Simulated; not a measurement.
# Band structure of 2H-MoSe₂ 5 layers, 2H (AA') in an electric field

2H-MoSe₂ 5 layers, 2H (AA'), a = 3.278 Å in the plane. A PBE calculation by the program (a plane-wave cutoff of 420 eV and 18 × 18 × 1 k-points). The field stands at right angles to the layer. Each panel has its zero at its own valence-band top.

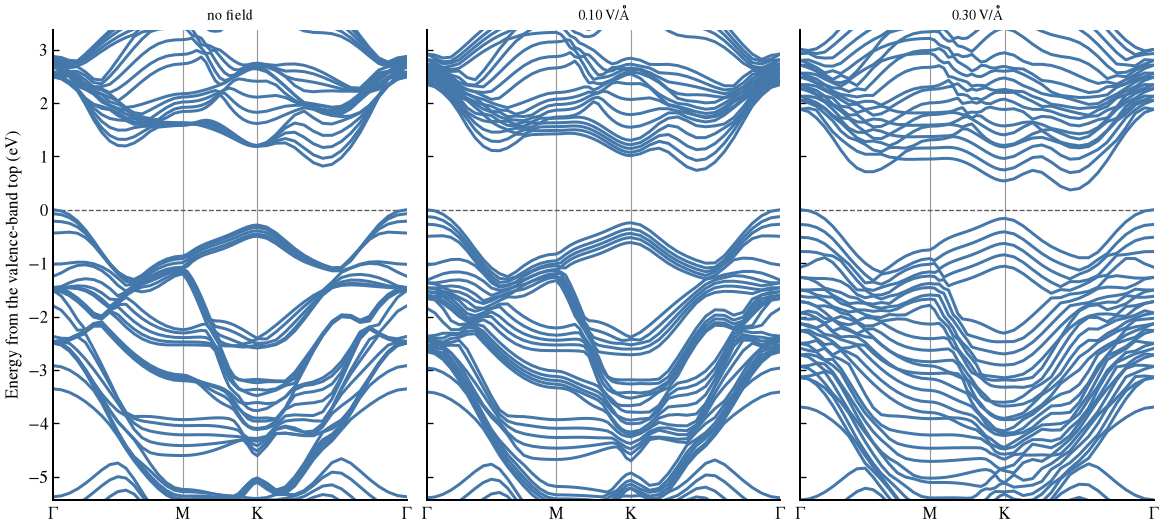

| field | gap on the path (eV) | smallest vertical gap (eV) | valence top | conduction bottom |
| --- | --- | --- | --- | --- |
| no field | 0.82 | 1.47 | Γ | between K and Γ (about 44 % of the way from K) |
| 0.10 V/Å | 0.74 | 1.26 | Γ | between K and Γ (about 44 % of the way from K) |
| 0.30 V/Å | 0.37 | 0.70 | Γ | between K and Γ (about 44 % of the way from K) |

The gap on this path is largest with no field, 0.82 eV, and smallest with 0.30 V/Å, 0.37 eV. PBE as a rule gives too small a gap, so the measured one is probably larger. Spin–orbit coupling isn't included.

Run times and hardware (PBE-D3(BJ), MoSe2, 15 atoms, k-mesh 18×18×1, cutoff 420 eV), all on 4 threads of Arm Neoverse V1, shared host:

| run | runs | wall time |
| --- | --- | --- |
| SCF, bands and DOS | 1 | 4 min |
| SCF and bands | 2 | 4.4 min each |
